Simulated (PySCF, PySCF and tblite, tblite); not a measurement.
# C₄H₇N: conformers and averaged spectra

Which conformers does C₄H₇N (`[C-]#[N+]CCC`) populate, and what do their averaged NMR parameters look like?

Computed with tblite 0.8.0 (tight binding) and PySCF 2.14.0 (DFT, with response routines of our own); each step states its level. Atoms count from 0 throughout.

## Step 1: The molecule as given

12 atoms, charge 0, multiplicity 1; geometry from: MMFF94s geometry.

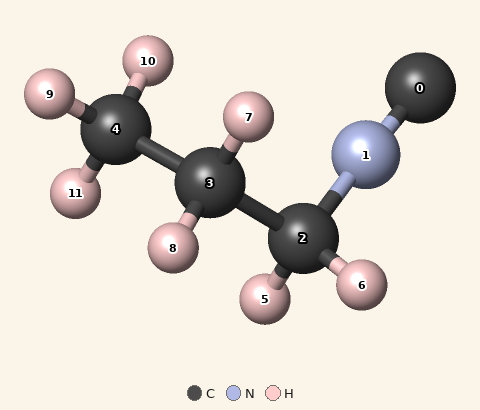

The starting geometry (carbon dark grey, nitrogen light blue, hydrogen pink), atoms numbered.

## Step 2: GFN2-xTB relaxation, conformer 1

Job settings and geometry (Å):

```
{"job": {"xc": "GFN2-xTB", "basis": "xTB", "kind": "relax"}, "charge": 0, "multiplicity": 1}
C      2.055400     1.981400    -0.065400
N      1.580600     0.916500    -0.175600
C      1.050600    -0.410100    -0.294600
C     -0.250900    -0.550500     0.489600
C     -1.393400     0.264100    -0.070700
H      0.868200    -0.620600    -1.361900
H      1.786300    -1.118100     0.067200
H     -0.077800    -0.260400     1.545500
H     -0.539700    -1.616900     0.500500
H     -2.311600     0.094500     0.502300
H     -1.172200     1.334800    -0.046500
H     -1.594100    -0.015500    -1.116500
```

Launch:

```sh
$ OMP_NUM_THREADS=1 python ens_run.py task.json out
```

This one command runs the whole study; its stages follow in the order run.

Output:

```text
step      E/eV     max force
  0    -407.60368    1.129
  1    -407.63336    1.488
  2    -407.62884    1.557
  3    -407.64579    0.267
  4    -407.64823    0.181
  5    -407.65058    0.116
  6    -407.65096    0.058
  7    -407.65132    0.053
  8    -407.65152    0.055
  9    -407.65169    0.041
 10    -407.65188    0.046
 11    -407.65219    0.057
 12    -407.65258    0.075
 13    -407.65298    0.054
 14    -407.65330    0.048
 15    -407.65356    0.049
 16    -407.65377    0.042
 17    -407.65393    0.030
 18    -407.65393    0.030
 19    -407.65398    0.067
 20    -407.65410    0.029
 21    -407.65416    0.021
 22    -407.65421    0.017
 23    -407.65427    0.022
 24    -407.65433    0.020
 25    -407.65438    0.015
 26    -407.65441    0.011
 27    -407.65443    0.014
 28    -407.65446    0.018
 29    -407.65452    0.022
 30    -407.65458    0.023
 31    -407.65464    0.027
 32    -407.65470    0.029
 33    -407.65478    0.030
 34    -407.65488    0.027
 35    -407.65495    0.017
 36    -407.65499    0.016
 37    -407.65501    0.016
 38    -407.65504    0.017
 39    -407.65507    0.014
 40    -407.65509    0.008
 41    -407.65509    0.006
 42    -407.65510    0.006
 43    -407.65510    0.005
 44    -407.65510    0.003
```

The energy fell by 0.051 eV, and the atoms moved 0.05 Å (root mean square).

**GFN2-xTB relaxation, conformer 2**

Job settings and geometry (Å):

```
{"job": {"xc": "GFN2-xTB", "basis": "xTB", "kind": "relax"}, "charge": 0, "multiplicity": 1}
C      3.243600     0.002000    -0.594700
N      2.128200     0.291600    -0.322600
C      0.799400     0.640700     0.036600
C     -0.137800    -0.546100    -0.139800
C     -1.572300    -0.206600     0.236600
H      0.773700     1.000600     1.066500
H      0.471100     1.473700    -0.615200
H      0.214400    -1.374600     0.506500
H     -0.092900    -0.916500    -1.165200
H     -2.221300    -1.080500     0.107800
H     -1.647700     0.123200     1.268700
H     -1.957200     0.591900    -0.411100
```

Output:

```text
step      E/eV     max force
  0    -407.60177    2.400
  1    -407.55556    5.469
  2    -407.64553    0.528
  3    -407.64960    0.276
  4    -407.65394    0.194
  5    -407.65492    0.088
  6    -407.65540    0.057
  7    -407.65561    0.037
  8    -407.65561    0.037
  9    -407.65566    0.085
 10    -407.65579    0.041
 11    -407.65588    0.036
 12    -407.65598    0.029
 13    -407.65606    0.031
 14    -407.65618    0.030
 15    -407.65627    0.027
 16    -407.65631    0.015
 17    -407.65634    0.011
 18    -407.65635    0.008
 19    -407.65636    0.009
 20    -407.65636    0.007
 21    -407.65637    0.005
 22    -407.65637    0.004
```

The energy fell by 0.055 eV, and the atoms moved 0.02 Å (root mean square).

## Step 3: DFT optimisation, start 1: PBE0-D3(BJ)/def2-SVP

Job settings and geometry (Å):

```
{"job": {"kind": "geom", "xc": "PBE0", "basis": "def2-SVP", "d3": "d3bj", "grid": 1, "maxiter": 40}, "charge": 0, "multiplicity": 1}
C      1.947864     1.976282    -0.057769
N      1.550329     0.890633    -0.175947
C      1.046490    -0.410093    -0.293979
C     -0.253937    -0.572304     0.499875
C     -1.379232     0.277008    -0.077657
H      0.870953    -0.614019    -1.356150
H      1.808753    -1.104166     0.077199
H     -0.072979    -0.285574     1.538146
H     -0.535640    -1.626950     0.482771
H     -2.282291     0.162062     0.516252
H     -1.099594     1.328372    -0.078184
H     -1.599518    -0.021937    -1.100583
```

Output:

```text
step      E/eV     max force
  0     -5739.96002   1.2288
  1     -5739.99460   0.2691
  2     -5739.99545   0.1395
  3     -5739.99724   0.0291
  4     -5739.99734   0.0574
  5     -5739.99740   0.0094
```

Run time: 22 s. Hardware: 1 thread of Arm Neoverse V1, shared host; peak memory 0.4 GiB.

Gain 0.037 eV; displacement 0.06 Å root mean square.

## Step 4: DFT optimisation, start 2: PBE0-D3(BJ)/def2-SVP

Job settings and geometry (Å):

```
{"job": {"kind": "geom", "xc": "PBE0", "basis": "def2-SVP", "d3": "d3bj", "grid": 1, "maxiter": 40}, "charge": 0, "multiplicity": 1}
C      3.196291     0.002098    -0.590156
N      2.111754     0.307772    -0.305412
C      0.794469     0.641521     0.029648
C     -0.134329    -0.564568    -0.134242
C     -1.568194    -0.205085     0.230140
H      0.782436     0.993149     1.067468
H      0.471380     1.461272    -0.621815
H      0.220171    -1.376430     0.504694
H     -0.088528    -0.910119    -1.169427
H     -2.214870    -1.070216     0.109013
H     -1.630397     0.127376     1.264285
H     -1.938984     0.592545    -0.410222
```

Output:

```text
step      E/eV     max force
  0     -5739.94437   1.1994
  1     -5739.97721   0.1839
  2     -5739.97786   0.0143
```

Wall time 11 s (1 thread of Arm Neoverse V1, shared host); peak memory 0.4 GiB.

Gain 0.033 eV; displacement 0.02 Å root mean square.

## Step 5: Shieldings, conformer 1: wB97X-D/pcSseg-1 in chloroform

Job settings and geometry (Å):

```
{"job": {"xc": "wB97X-D", "basis": "pcSseg-1", "solvent": "chloroform", "kind": "nmr", "pop": true}, "charge": 0, "multiplicity": 1}
C      1.943516     2.010412    -0.144013
N      1.558197     0.904787    -0.208834
C      1.055214    -0.416658    -0.271623
C     -0.260995    -0.575251     0.483643
C     -1.383429     0.290829    -0.061075
H      0.922576    -0.681938    -1.334205
H      1.819658    -1.095966     0.138327
H     -0.084051    -0.348303     1.547929
H     -0.536837    -1.641390     0.433074
H     -2.309369     0.144511     0.513828
H     -1.122133     1.358670    -0.009219
H     -1.601149     0.049611    -1.113858
```

Output:

```text
coarse grid: 9752 points
cycle   1  E = -211.2065902763  dE =  4.931e-01  |g| = 2.355e-01  |ddm| = 2.881e+00
cycle   2  E = -211.2172993581  dE = -1.071e-02  |g| = 1.421e-01  |ddm| = 3.539e-01
cycle   3  E = -211.2217559366  dE = -4.457e-03  |g| = 3.880e-02  |ddm| = 1.098e-01
cycle   4  E = -211.2220239443  dE = -2.680e-04  |g| = 2.417e-02  |ddm| = 4.292e-02
cycle   5  E = -211.2221396187  dE = -1.157e-04  |g| = 3.090e-03  |ddm| = 1.428e-02
cycle   6  E = -211.2221424396  dE = -2.821e-06  |g| = 5.562e-04  |ddm| = 5.167e-03
final grid: 93432 points
cycle   7  E = -211.2549529772  dE = -1.354e-04  |g| = 6.078e-03  |ddm| = 3.630e-02
cycle   8  E = -211.2549494095  dE =  3.568e-06  |g| = 7.821e-03  |ddm| = 1.121e-02
cycle   9  E = -211.2549621076  dE = -1.270e-05  |g| = 8.569e-04  |ddm| = 4.255e-03
cycle  10  E = -211.2549622635  dE = -1.560e-07  |g| = 3.569e-04  |ddm| = 1.276e-03
cycle  11  E = -211.2549623005  dE = -3.694e-08  |g| = 5.671e-05  |ddm| = 4.611e-04
cycle  12  E = -211.2549623017  dE = -1.194e-09  |g| = 1.267e-05  |ddm| = 1.395e-04
cycle  13  E = -211.2549623017  dE = -5.224e-11  |g| = 3.975e-06  |ddm| = 2.122e-05
converged SCF energy = -211.2549623017

GIAO shielding tensors (ppm)
atom      isotropic    diamagn.    paramagn.     s11        s22        s33       span
  0 C        9.120     259.677    -250.557   -116.773   -112.766    256.899    373.672
  1 N       63.392     336.081    -272.689    -91.563    -76.791    358.530    450.093
  2 C      141.805     246.225    -104.421    119.191    141.834    164.389     45.199
  3 C      159.433     246.831     -87.398    152.963    155.761    169.575     16.611
  4 C      172.432     247.661     -75.229    159.557    172.077    185.660     26.103
  5 H       28.170      28.849      -0.679     23.707     27.629     33.174      9.468
  6 H       27.819      27.591       0.229     22.620     27.507     33.332     10.712
  7 H       29.729      30.460      -0.730     25.385     28.367     35.437     10.052
  8 H       29.969      30.015      -0.046     25.125     28.269     36.513     11.388
  9 H       30.147      28.820       1.327     25.724     27.441     37.277     11.553
 10 H       29.884      30.781      -0.897     25.515     29.279     34.858      9.343
 11 H       30.552      29.921       0.632     26.698     27.985     36.974     10.275
```

Run time: 17 s. Hardware: 1 thread of Arm Neoverse V1, shared host; peak memory 0.68 GiB.

In short: HOMO -10.97 eV, LUMO 2.47 eV; dipole 4.52 D.

Orbitals, density, ELF and potential are computed afterwards from the orbital file.

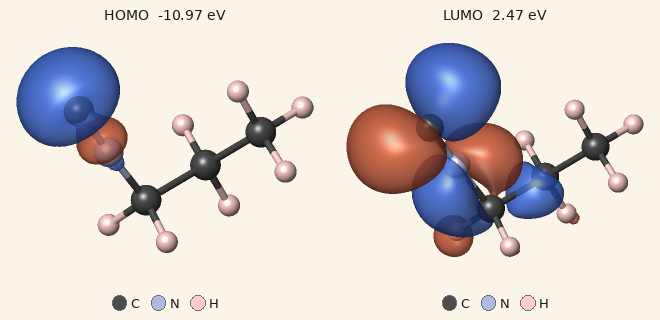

Frontier orbitals at wB97X-D/pcSseg-1; each surface holds 70 % of the orbital's density, blue and red mark the sign.

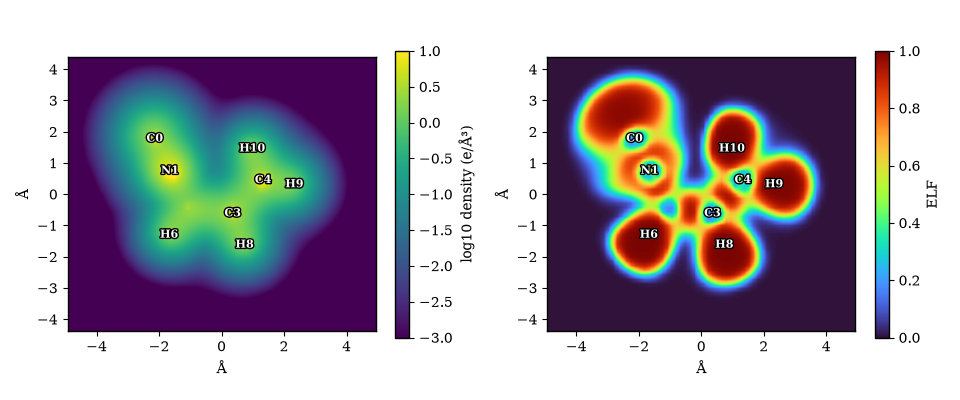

Density (left) and ELF (right) in a plane through or near 8 of the atoms.

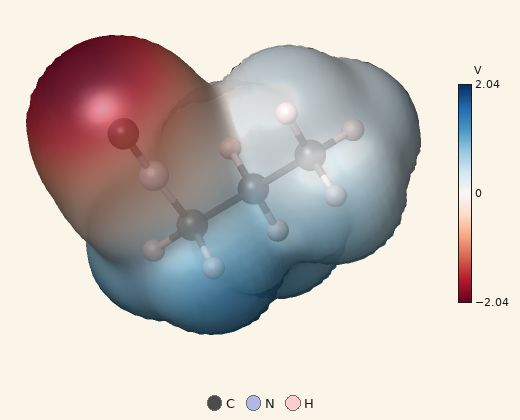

The potential that a unit positive charge feels on the 0.002 e/bohr³ surface, from -2.04 V near C0 to 1.38 V near H6.

## Step 6: Single-point energy, conformer 1: PBE0/def2-TZVP in chloroform

Changed since step 5:

```diff
@@ -1,2 +1,2 @@
-{"job": {"xc": "wB97X-D", "basis": "pcSseg-1", "solvent": "chloroform", "kind": "nmr", "pop": true}, "charge": 0, "multiplicity": 1}
+{"job": {"xc": "PBE0", "basis": "def2-TZVP", "solvent": "chloroform", "kind": "sp"}, "charge": 0, "multiplicity": 1}
 C      1.943516     2.010412    -0.144013
```

Output:

```text
coarse grid: 9752 points
cycle   1  E = -211.1549203156  dE =  3.761e-01  |g| = 3.207e-01  |ddm| = 2.388e+00
cycle   2  E = -211.1545267792  dE =  3.935e-04  |g| = 3.199e-01  |ddm| = 4.795e-01
cycle   3  E = -211.1794267135  dE = -2.490e-02  |g| = 6.008e-02  |ddm| = 2.332e-01
cycle   4  E = -211.1797633808  dE = -3.367e-04  |g| = 4.515e-02  |ddm| = 4.705e-02
cycle   5  E = -211.1801710096  dE = -4.076e-04  |g| = 7.724e-03  |ddm| = 2.416e-02
cycle   6  E = -211.1801846202  dE = -1.361e-05  |g| = 1.195e-03  |ddm| = 6.347e-03
cycle   7  E = -211.1801849693  dE = -3.491e-07  |g| = 3.438e-04  |ddm| = 1.321e-03
final grid: 93432 points
cycle   8  E = -211.1683349218  dE = -5.194e-05  |g| = 6.192e-03  |ddm| = 5.348e-02
cycle   9  E = -211.1683337112  dE =  1.211e-06  |g| = 6.489e-03  |ddm| = 8.965e-03
cycle  10  E = -211.1683439274  dE = -1.022e-05  |g| = 1.115e-03  |ddm| = 4.498e-03
cycle  11  E = -211.1683441646  dE = -2.372e-07  |g| = 5.054e-04  |ddm| = 9.321e-04
cycle  12  E = -211.1683442153  dE = -5.068e-08  |g| = 9.782e-05  |ddm| = 2.625e-04
cycle  13  E = -211.1683442174  dE = -2.152e-09  |g| = 1.506e-05  |ddm| = 7.891e-05
cycle  14  E = -211.1683442175  dE = -5.025e-11  |g| = 4.090e-06  |ddm| = 1.280e-05
converged SCF energy = -211.1683442175
```

Run time: 11 s. Hardware: 1 thread of Arm Neoverse V1, shared host; peak memory 0.83 GiB.

In short: HOMO -8.98 eV, LUMO 0.48 eV; dipole 4.76 D.

## Step 7: Shieldings, conformer 2: wB97X-D/pcSseg-1 in chloroform

Job settings and geometry (Å):

```
{"job": {"xc": "wB97X-D", "basis": "pcSseg-1", "solvent": "chloroform", "kind": "nmr", "pop": false}, "charge": 0, "multiplicity": 1}
C      3.232400     0.010110    -0.595322
N      2.134912     0.307595    -0.309597
C      0.799947     0.629281     0.025185
C     -0.140409    -0.560839    -0.131958
C     -1.571775    -0.205588     0.230637
H      0.780777     0.998951     1.064127
H      0.471848     1.464680    -0.615596
H      0.226700    -1.384660     0.501385
H     -0.082142    -0.919404    -1.172323
H     -2.235917    -1.073767     0.111146
H     -1.652407     0.131844     1.276409
H     -1.962734     0.601113    -0.410118
```

Output:

```text
coarse grid: 9752 points
cycle   1  E = -211.2058771479  dE =  4.955e-01  |g| = 2.339e-01  |ddm| = 2.890e+00
cycle   2  E = -211.2164698708  dE = -1.059e-02  |g| = 1.403e-01  |ddm| = 3.556e-01
cycle   3  E = -211.2207186448  dE = -4.249e-03  |g| = 4.342e-02  |ddm| = 1.081e-01
cycle   4  E = -211.2210427314  dE = -3.241e-04  |g| = 2.606e-02  |ddm| = 4.452e-02
cycle   5  E = -211.2211775029  dE = -1.348e-04  |g| = 2.807e-03  |ddm| = 1.524e-02
cycle   6  E = -211.2211799676  dE = -2.465e-06  |g| = 5.679e-04  |ddm| = 4.965e-03
final grid: 93432 points
cycle   7  E = -211.2545218120  dE = -1.358e-04  |g| = 6.663e-03  |ddm| = 3.401e-02
cycle   8  E = -211.2545152526  dE =  6.559e-06  |g| = 9.219e-03  |ddm| = 1.134e-02
cycle   9  E = -211.2545321500  dE = -1.690e-05  |g| = 4.889e-04  |ddm| = 4.694e-03
cycle  10  E = -211.2545322473  dE = -9.736e-08  |g| = 1.899e-04  |ddm| = 1.341e-03
cycle  11  E = -211.2545322580  dE = -1.067e-08  |g| = 4.829e-05  |ddm| = 2.880e-04
cycle  12  E = -211.2545322589  dE = -9.317e-10  |g| = 1.291e-05  |ddm| = 1.246e-04
converged SCF energy = -211.2545322589

GIAO shielding tensors (ppm)
atom      isotropic    diamagn.    paramagn.     s11        s22        s33       span
  0 C        9.941     259.042    -249.101   -113.835   -112.244    255.902    369.737
  1 N       61.412     334.526    -273.114    -95.909    -81.777    361.922    457.832
  2 C      141.913     246.340    -104.427    115.748    136.643    173.348     57.600
  3 C      157.406     247.341     -89.935    140.066    159.731    172.421     32.355
  4 C      172.178     246.439     -74.261    163.762    166.342    186.430     22.668
  5 H       28.152      28.809      -0.657     23.231     29.066     32.160      8.929
  6 H       28.152      28.811      -0.659     23.234     29.065     32.156      8.922
  7 H       29.644      30.700      -1.055     25.435     29.162     34.336      8.901
  8 H       29.647      30.702      -1.054     25.438     29.165     34.338      8.900
  9 H       30.138      28.245       1.893     25.755     27.370     37.289     11.535
 10 H       30.515      29.280       1.235     26.252     28.583     36.711     10.460
 11 H       30.515      29.277       1.238     26.251     28.585     36.709     10.459
```

Run time: 12 s. Hardware: 1 thread of Arm Neoverse V1, shared host; peak memory 0.7 GiB.

This run: HOMO -10.96 eV, LUMO 2.53 eV; dipole 4.62 D.

## Step 8: Single-point energy, conformer 2: PBE0/def2-TZVP in chloroform

Changed since step 7:

```diff
@@ -1,2 +1,2 @@
-{"job": {"xc": "wB97X-D", "basis": "pcSseg-1", "solvent": "chloroform", "kind": "nmr", "pop": false}, "charge": 0, "multiplicity": 1}
+{"job": {"xc": "PBE0", "basis": "def2-TZVP", "solvent": "chloroform", "kind": "sp"}, "charge": 0, "multiplicity": 1}
 C      3.232400     0.010110    -0.595322
```

Output:

```text
coarse grid: 9752 points
cycle   1  E = -211.1549476736  dE =  3.774e-01  |g| = 3.180e-01  |ddm| = 2.394e+00
cycle   2  E = -211.1542328292  dE =  7.148e-04  |g| = 3.198e-01  |ddm| = 4.716e-01
cycle   3  E = -211.1786743236  dE = -2.444e-02  |g| = 6.908e-02  |ddm| = 2.274e-01
cycle   4  E = -211.1792096163  dE = -5.353e-04  |g| = 4.690e-02  |ddm| = 5.241e-02
cycle   5  E = -211.1796526555  dE = -4.430e-04  |g| = 7.429e-03  |ddm| = 2.530e-02
cycle   6  E = -211.1796658864  dE = -1.323e-05  |g| = 1.221e-03  |ddm| = 6.952e-03
cycle   7  E = -211.1796662506  dE = -3.642e-07  |g| = 3.596e-04  |ddm| = 1.336e-03
final grid: 93432 points
cycle   8  E = -211.1684183537  dE = -4.718e-05  |g| = 6.101e-03  |ddm| = 4.923e-02
cycle   9  E = -211.1684174295  dE =  9.242e-07  |g| = 6.328e-03  |ddm| = 9.034e-03
cycle  10  E = -211.1684272786  dE = -9.849e-06  |g| = 8.553e-04  |ddm| = 4.283e-03
cycle  11  E = -211.1684274190  dE = -1.405e-07  |g| = 4.510e-04  |ddm| = 8.542e-04
cycle  12  E = -211.1684274589  dE = -3.990e-08  |g| = 1.131e-04  |ddm| = 2.508e-04
cycle  13  E = -211.1684274617  dE = -2.780e-09  |g| = 1.273e-05  |ddm| = 8.044e-05
cycle  14  E = -211.1684274618  dE = -2.979e-11  |g| = 4.104e-06  |ddm| = 1.078e-05
converged SCF energy = -211.1684274618
```

It took 9.3 s on 1 thread of Arm Neoverse V1, shared host; peak memory 0.82 GiB.

In short: HOMO -8.98 eV, LUMO 0.54 eV; dipole 4.85 D.

(Part 1 of 3 ends here.)
